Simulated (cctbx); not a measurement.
# Bonding in the diffraction of MgAu

MgAu, cubic, space group Pm3̄m (No. 221); a = 3.310 Å. Static structure factors of the conventional cell, from a PBE density from GPAW (a 450 eV cutoff and 7 × 7 × 7 k-points), are set against those of free spherical atoms at the same places. The cell and the atoms were relaxed with PBE first. The right panel gives the relative changes of the structure factors for X-rays and for electrons, without the weakest reflections.

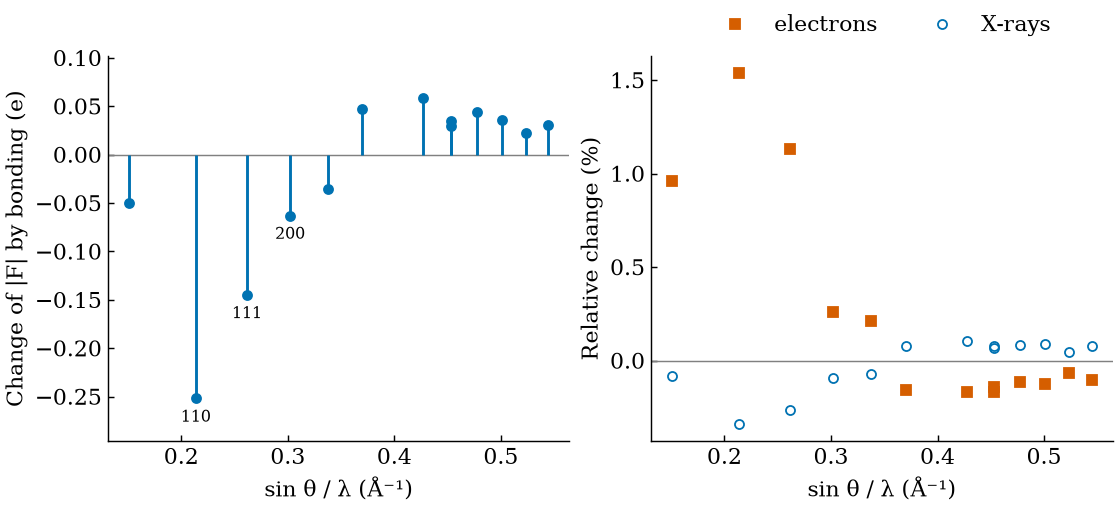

Among the reflections shown the largest change is on 110: |F| goes from 74.64 to 74.39 e, a change of −0.3 %. Past 0.34 Å⁻¹ no reflection shown changes by more than 0.06 e. Bonding rearranges the outer electrons, which are spread out and therefore scatter to small angles alone. Electrons feel the nuclei and the electrons together, and at low angles the two nearly cancel, so the same change of density weighs more: for electrons the structure factor of 110 changes by 1.5 %, for X-rays by −0.3 %.

Whether MgAu takes this structure at room conditions isn't tested here.

Unless a measurement is named, the values are calculated.

Wall times in the study that this comes from, which may hold more runs than are used here (MgAu), on shared hosts:

| program | run | level | atoms | k-mesh | cutoff | hardware | wall time |
| --- | --- | --- | --- | --- | --- | --- | --- |
| GPAW | SCF and density | PBE | 2 | 7×7×7 | 450 eV | 4 MPI ranks of Arm Neoverse V1 | 5.7 s |
| cctbx | structure factors | – | – | – | – | 1 thread of Arm Neoverse V1 | 0.3 s |

Each time is that of one step. Some steps read the files of earlier runs, which need not all be listed here.
